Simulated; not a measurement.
# Electrostatic potential of Pt(310)

A slab of Pt(310) between vacuum on both sides (PBEsol, 16 × 10 k-points in the plane). The curve is the electrostatic potential energy of an electron, averaged over planes parallel to the surface; zero is the Fermi level.

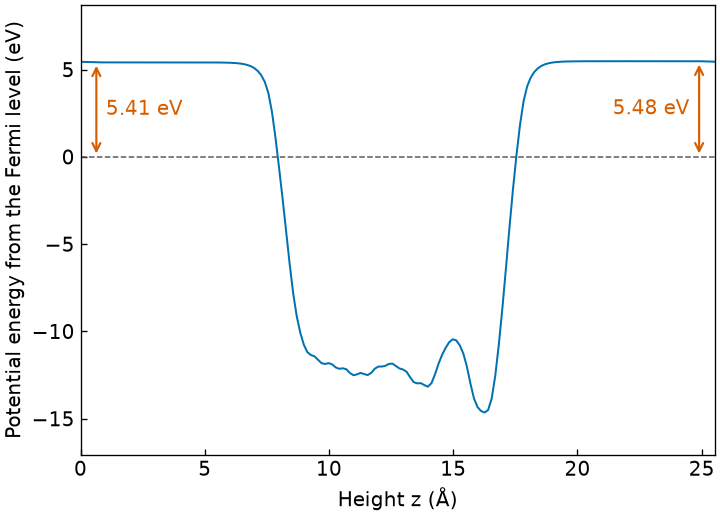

Away from the slab the potential is flat, and its height above the Fermi level is the work function: 5.48 eV on the upper face and 5.41 eV on the lower one. The difference of 0.07 eV is the step that the slab's dipole makes between its two sides. Near the atoms the curve depends on how their cores are smoothed; only its flat parts count here.

Unless a measurement is named, the values are calculated.

Measured cost: 2.4 min on 4 threads of Intel Xeon Platinum 8559C (Emerald Rapids), shared host (SCF and DOS, PBEsol, Pt, 15 atoms, k-mesh 16×10×1, cutoff 420 eV).
